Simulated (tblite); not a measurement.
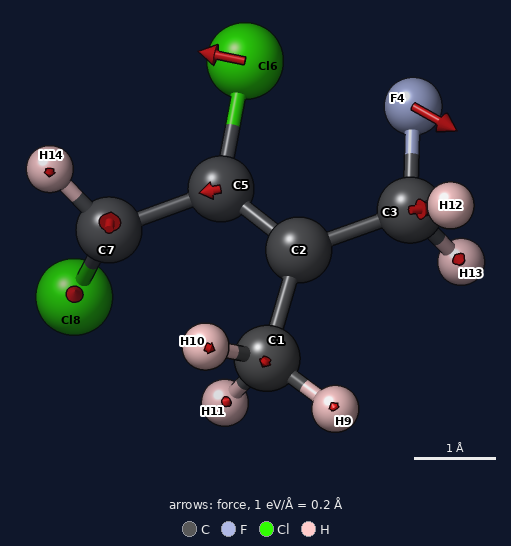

Starting geometry of C$_{5}$H$_{6}$Cl$_{2}$F (multiplicity 2) with the computed forces as red arrows. The picture is a ball-and-stick view, seen at a tilt.

All numbers below come from GFN2-xTB geometry optimisation, gas phase (tblite). 

Is this structure relaxed? If not, where do the atoms go?

Answer. It isn't relaxed: the largest force vector, on F4, is 3.41 eV/Å. The final displacements follow the starting forces only in part (cosine between the two patterns 0.44). The atom that moves furthest after the best rigid fit is F4 (2.51 Å). By element the largest moves are F 2.51 Å, H 2.24 Å, Cl 1.59 Å, C 0.45 Å. Among the contacts that change: F4–Cl6 2.225 → 4.256 Å, C5–C7 1.478 → 1.378 Å, C7–Cl8 1.780 → 1.698 Å, C2–C5 1.321 → 1.382 Å. Bond angles that change, for instance: C5–C7–Cl8 111.3° → 125.3°, C2–C5–C7 118.5° → 131.3°, Cl6–C5–C7 119.0° → 111.9°. The energy falls by 38.9 kcal/mol in 220 geometry steps.

Cost: the GFN2-xTB geometry optimisation behind this (14 atoms in its input) took 1.4 s of wall time on one thread of Arm Neoverse V2, with a peak memory of 0.18 GiB. The host was shared, so the time is rough.
